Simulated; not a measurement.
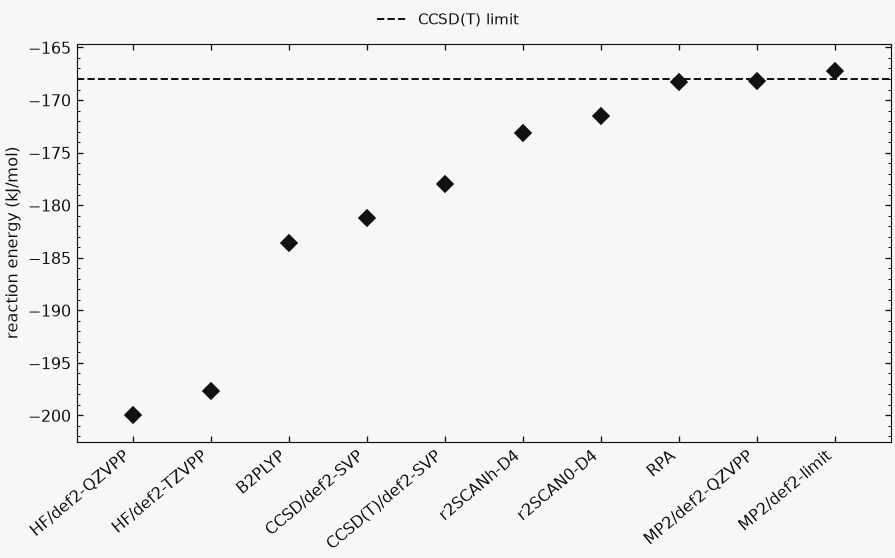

Electronic reaction energy of CH₉AlSSi₂ ([SiH3][CH2][AlH][S][SiH3]) + HF (F) → AlSiH₄SF ([F][AlH][S][SiH3]) + CH₆Si (C[SiH3]) (SMILES in brackets) at several levels (functionals in def2-TZVPP unless a basis is named), isolated molecules at PBE0-D4 triple-zeta geometries, minima by their frequencies, no zero-point or thermal terms. The line is frozen-core CCSD(T) at the basis limit (MP2 extrapolated from triple and quadruple zeta, plus CCSD(T) less MP2 in a smaller set). B2PLYP and RPA hold a correlation term that converges slowly with the basis, so part of the distance to the limit is basis error. No dispersion term is added to B2PLYP. The distance of CCSD/def2-SVP, CCSD(T)/def2-SVP and MP2/def2-QZVPP to the limit includes basis error.

What range do the values span, the line included?

Answer. From −199.9 kJ/mol (HF/def2-QZVPP) to −167.3 kJ/mol (MP2/def2-limit).

Give the values.

Answer.
```csv
level,kJ/mol,less CCSD(T) limit
HF/def2-QZVPP,−199.9,−31.9
HF/def2-TZVPP,−197.7,−29.6
B2PLYP,−183.6,−15.5
CCSD/def2-SVP,−181.2,−13.2
CCSD(T)/def2-SVP,−177.9,−9.9
r2SCANh-D4,−173.1,−5.1
r2SCAN0-D4,−171.5,−3.5
RPA,−168.3,−0.2
MP2/def2-QZVPP,−168.2,−0.2
MP2/def2-limit,−167.3,0.8
CCSD(T) limit,−168.0,0.0
```

Caveats: one conformer of each flexible molecule.
